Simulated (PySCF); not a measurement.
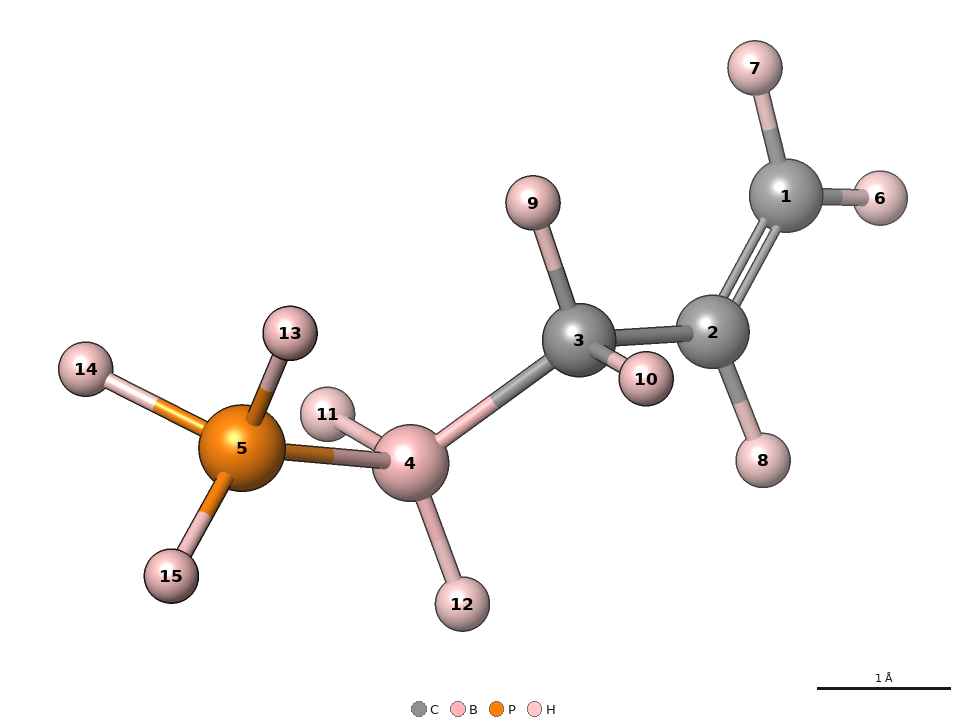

Orthographic view. Atoms fade into the background with distance from the viewer. Geometry: a frame of a GFN2-xTB molecular-dynamics simulation, not a minimum.

Write a MOL file (V2000) with the atoms in numerical order, bonds sorted by atom number with the orders drawn, and coordinates in the frame of the picture: x right, y up, z towards the viewer, origin at the mean position.

```
C3H10BP
                    3D

 15 14  0  0  0  0  0  0  0  0999 V2000
    2.0900    1.2300   -1.3500 C   0  0  0  0  0  0  0  0  0  0  0  0
    1.5300    0.2000   -0.7800 C   0  0  0  0  0  0  0  0  0  0  0  0
    0.5200    0.1400    0.2700 C   0  0  0  0  0  0  0  0  0  0  0  0
   -0.7500   -0.7900   -0.1700 B   0  0  0  0  0  0  0  0  0  0  0  0
   -2.0200   -0.6700    1.2100 P   0  0  0  0  0  0  0  0  0  0  0  0
    2.8000    1.2100   -2.1500 H   0  0  0  0  0  0  0  0  0  0  0  0
    1.8500    2.2000   -1.0700 H   0  0  0  0  0  0  0  0  0  0  0  0
    1.9100   -0.7700   -1.1200 H   0  0  0  0  0  0  0  0  0  0  0  0
    0.1800    1.1800    0.6200 H   0  0  0  0  0  0  0  0  0  0  0  0
    1.0300   -0.1500    1.1700 H   0  0  0  0  0  0  0  0  0  0  0  0
   -1.3700   -0.4200   -1.1800 H   0  0  0  0  0  0  0  0  0  0  0  0
   -0.3600   -1.8500   -0.4400 H   0  0  0  0  0  0  0  0  0  0  0  0
   -1.6600    0.1900    2.1300 H   0  0  0  0  0  0  0  0  0  0  0  0
   -3.2000   -0.0800    0.8000 H   0  0  0  0  0  0  0  0  0  0  0  0
   -2.5500   -1.6400    2.0500 H   0  0  0  0  0  0  0  0  0  0  0  0
  1  2  2  0
  1  6  1  0
  1  7  1  0
  2  3  1  0
  2  8  1  0
  3  4  1  0
  3  9  1  0
  3 10  1  0
  4  5  1  0
  4 11  1  0
  4 12  1  0
  5 13  1  0
  5 14  1  0
  5 15  1  0
M  CHG  2   4  -1   5   1
M  END
```

Cost: the PBE0/pcSseg-1 NMR shielding run behind this (15 atoms in its input) took 50 s of wall time on one thread (processor not recorded).
